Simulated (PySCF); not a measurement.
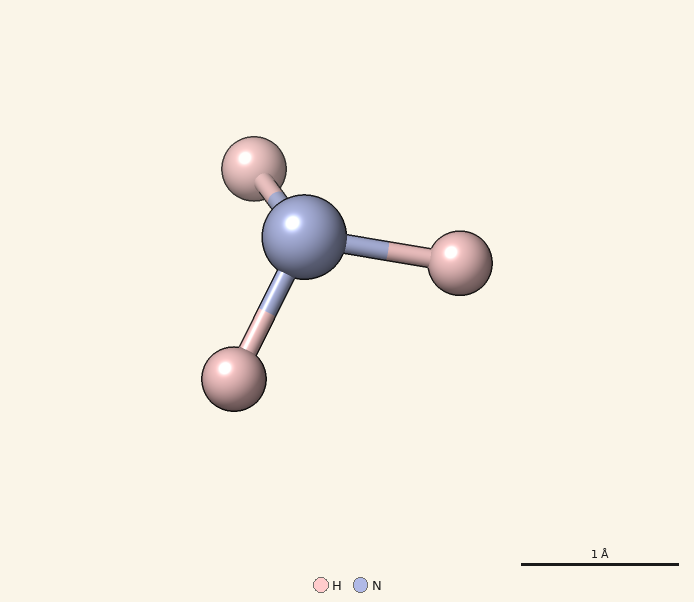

The picture comes from a calculation with PySCF.

Every bond is drawn as one stick, whatever its order.

Describe the molecule.

The molecule is NH₃. This geometry has C3v symmetry. Coordination: 1 N trigonal pyramidal.

The PBE0-D4/def2-TZVP relaxation behind this (4 atoms in its input) took 2.6 s on 4 threads of Arm Neoverse V1. The host was shared with other jobs, which can slow a run.
